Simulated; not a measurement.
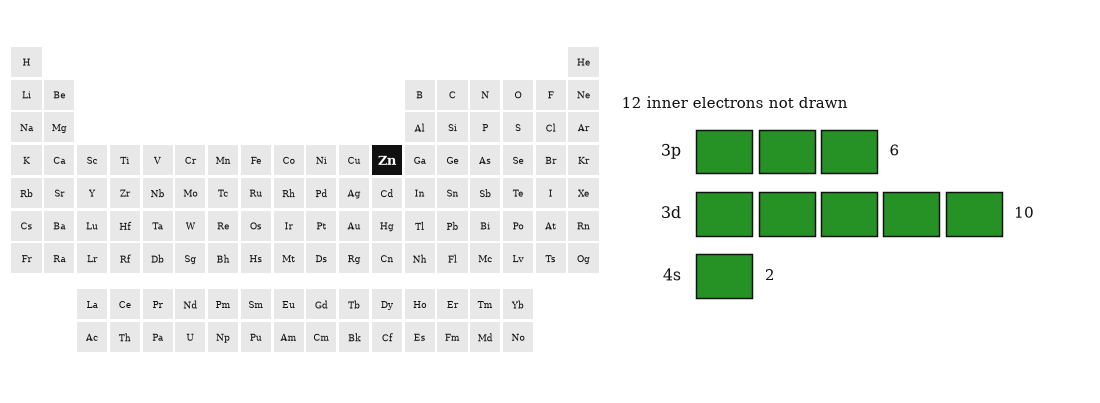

Fig. 1: Left, the place of zinc in the periodic table; right, the outer shells as the input fills them: a box for each of the 2l + 1 orbitals, shaded by the share of the shell that is filled, with the electron count at the right.

## Atomic calculation for Zn

System: atomic zinc (Zn) in the configuration [Ar] 3d10 4s2.
Method: non-relativistic Kohn-Sham, exchange-only PBE, spin-polarised, spherical densities, point nucleus (the in-house radial solver).

## Input
```
Z 30
configuration [Ar] 3d10 4s2
relativity non-relativistic
functional pbe,
spin polarised
nucleus point
```

Energies in input and log are in hartree, lengths in bohr.

Hardware: 1 CPU thread, shared host.

## Log
```
1s      1   1.0000        -345.64038881
2s      1   1.0000         -41.57611182
2p      1   3.0000         -36.64358684
3s      1   1.0000          -4.55386005
3p      1   3.0000          -2.98826785
3d      1   5.0000          -0.35280581
4s      1   1.0000          -0.18989767
1s      2   1.0000        -345.64038881
2s      2   1.0000         -41.57611182
2p      2   3.0000         -36.64358684
3s      2   1.0000          -4.55386005
3p      2   3.0000          -2.98826785
3d      2   5.0000          -0.35280581
4s      2   1.0000          -0.18989767
Etot -1777.782856828381
Ekin 1777.7828567580918
Encl -4259.541999390288
Eh 773.3496577968308
Exc -69.37337199301578
err 5.700536597355155e-09
it 16
```

## Orbitals

```tsv
orbital	occupation	energy (eV)	⟨r⟩ (bohr)	outer maximum (bohr)
1s up	1	−9405.4	0.05111	0.0337
1s down	1	−9405.4	0.05111	0.0337
2s up	1	−1131.3	0.2298	0.193
2s down	1	−1131.3	0.2298	0.193
2p up	3	−997.123	0.1997	0.153
2p down	3	−997.123	0.1997	0.153
3s up	1	−123.917	0.6917	0.597
3s down	1	−123.917	0.6917	0.597
3p up	3	−81.315	0.7181	0.596
3p down	3	−81.315	0.7181	0.596
3d up	5	−9.600	0.9089	0.564
3d down	5	−9.600	0.9089	0.564
4s up	1	−5.167	2.762	2.14
4s down	1	−5.167	2.762	2.14
```

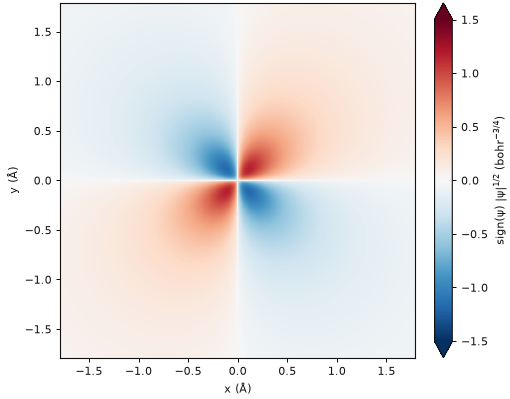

Fig. 2: The 3d(xy) orbital. In the xy plane through the nucleus, the colour gives the signed square root of ψ. (1 bohr = 0.529 Å.) The radial function comes from the spherical calculation and is multiplied by a real spherical harmonic; the overall sign is chosen so that the largest lobe of P(r) is positive. It has the nodal planes xz and yz and no radial node. The maximum of P² lies at 0.564 bohr, ⟨r⟩ = 0.909 bohr, 90 % of the charge lies within 1.61 bohr, and the eigenvalue is −9.60 eV, with 10 electrons in the shell.

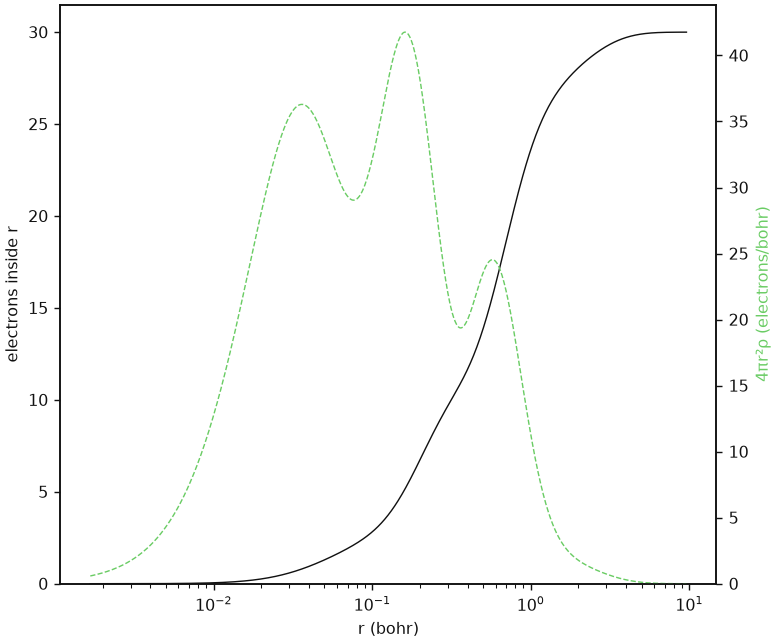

Fig. 3: The number of electrons inside radius r (solid) and the radial density 4πr²ρ (dashed). The count levels off at 30 electrons. Half of them lie within 0.548 bohr, 90 % within 1.55 bohr and 99 % within 3.96 bohr. The radial density has minima at 0.0765 and 0.361 bohr, where the count stands at 2.1 and 10.9; these part the shells that the density resolves.

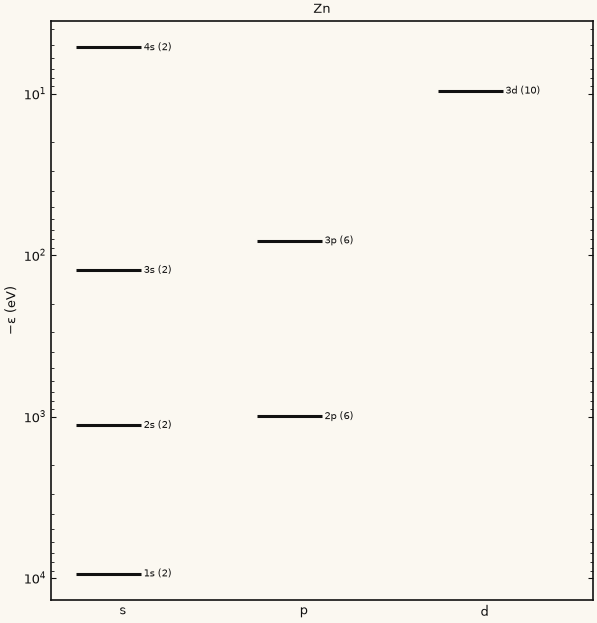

Fig. 4: All occupied levels, on a logarithmic scale of binding energy, are drawn by angular momentum (occupations in brackets). The highest occupied level is 4s at −5.17 eV. The highest 3 occupied levels, from the top down, are 4s (−5.17 eV), 3d (−9.60 eV), 3p (−81.3 eV).

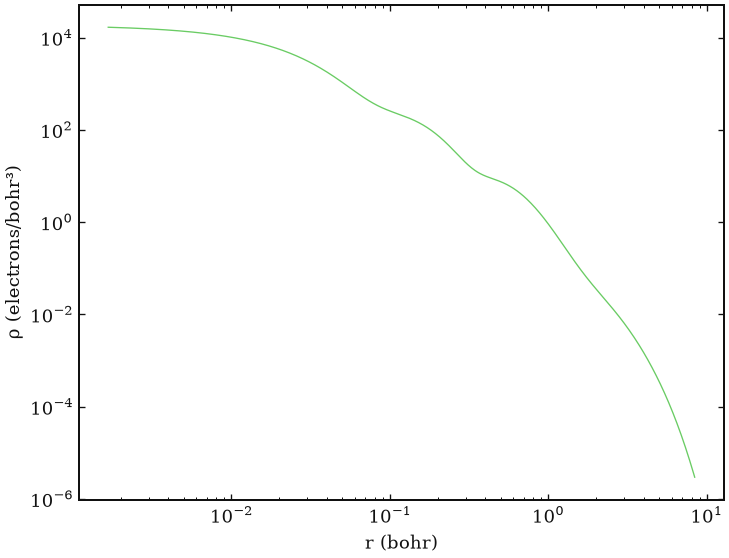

Fig. 5: The electron density ρ(r) on a logarithmic scale. The density falls from 17000 electrons/bohr³ at the inner end (r = 0.0017 bohr) to 0.001 at r = 4.26 bohr, a common measure of the size of an atom or ion. The highest occupied orbital, 4s (⟨r⟩ = 2.76 bohr, −5.17 eV), is also the most diffuse and sets the fall-off far out: over the last part drawn ln ρ falls by 1.4 per bohr, against 2√(−2ε) = 1.2 for the pure exponential. At the nucleus d ln ρ/dr is −60 per bohr, near the cusp value −2Z = −60. The steps in the slope mark the shells; the radial density has its minima at 0.076 and 0.36 bohr.

## Summary

- outcome: converged
- total energy: −1777.7829 hartree
- kinetic energy: 1777.7829 hartree
- electron–nucleus energy: −4259.5420 hartree
- Hartree energy: 773.349658 hartree
- exchange–correlation energy: −69.373372 hartree
- radius at density 0.001 e/bohr³: 4.26 bohr
- SCF iterations: 16

The run behind this took 0.27 s on one thread (processor not recorded).
